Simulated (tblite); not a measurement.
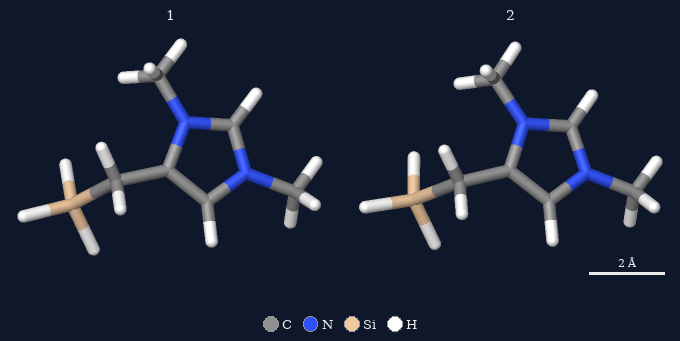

Two geometries of C$_{6}$H$_{13}$N$_{2}$Si (charge +1), drawn at one scale. One is the start of a relaxation, the other its converged end. The picture is a stick view, seen face on.

The calculation used tblite, GFN2-xTB geometry optimisation, gas phase. 

Which of the two is the end point?

Answer. Structure 2 is the relaxed one. The atom that moves furthest after the best rigid fit is an H atom (0.30 Å). By element the largest moves are H 0.30 Å, Si 0.15 Å, C 0.13 Å, N 0.06 Å. Near-neighbour distances that change, for instance: C–Si 1.867 → 1.946 Å, C–N 1.403 → 1.373 Å, C–H 1.100 → 1.072 Å, C–N 1.463 → 1.438 Å. Among the angles between lasting bonds that change: H–Si–H 110.6° → 115.1°, C–Si–H 109.9° → 106.3°, C–C–H 133.0° → 129.5°. The energy falls by 4.86 kcal/mol in 89 geometry steps.

Timing: the GFN2-xTB geometry optimisation behind this (22 atoms in its input) took 0.78 s (wall time) on one thread of Intel Xeon Platinum 8488C, with a peak memory of 0.18 GiB. The host was shared with other jobs, which can slow a run.
